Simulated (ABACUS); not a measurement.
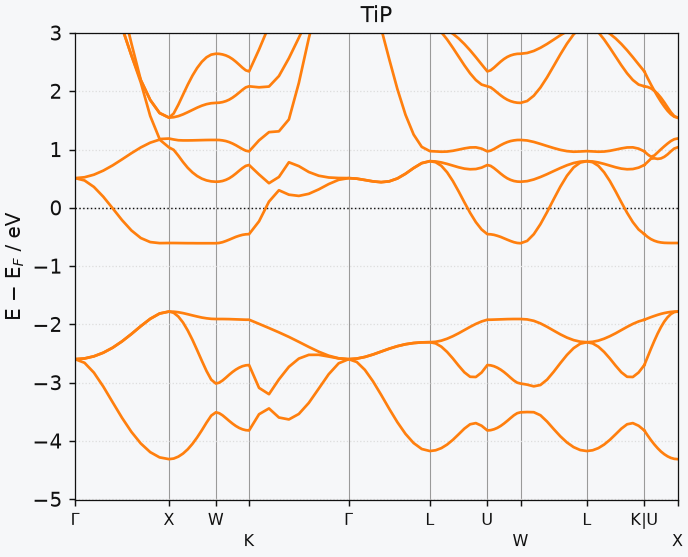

Band structure. Energies are counted from the Fermi level.

**What lattice type does the k path imply?**

A face-centred cubic lattice: the path Γ–X–W–K–Γ–L–U–W–L–K|U–X runs through the special points of its Brillouin zone.

Calculation on zincblende TiP, space group F-43m (No. 216), 2 atoms in the primitive cell; cubic a = 5.551 Å.

Computed with ABACUS: LDA, SG15 ONCV 1.2 PBE, no spin polarisation, no spin-orbit coupling, 1143 eV cutoff, Fermi-Dirac smearing of 0.05 eV.

**Does this material conduct, going by its bands?**

A metal: 1 band crosses the Fermi level along this path.

**On which lines of the path do bands cross the Fermi level?**

Bands cross the Fermi level on Γ–X, K–Γ, L–U, W–L and L–K, and not on X–W, W–K, Γ–L, U–W and U–X.

**Which levels at X lie nearest to the Fermi level?**

At X the nearest levels lie 0.60 eV below and 1.04 eV above the Fermi level.

The density is read from an earlier self-consistent run, whose mesh may be coarse. The potentials were made for another functional. The cell was built by a generator and needn't be a form met in nature. Bands are joined in order of energy, so crossings between the computed points show as kinks or gaps.

A run of the ABACUS calculation behind this (2 atoms in its input, one SCF iteration) took 33 s of wall time on 4 MPI ranks of AMD EPYC 7571. Command: `OMP_NUM_THREADS=1 mpirun -np 4 abacus > log`. The host was shared with other jobs.
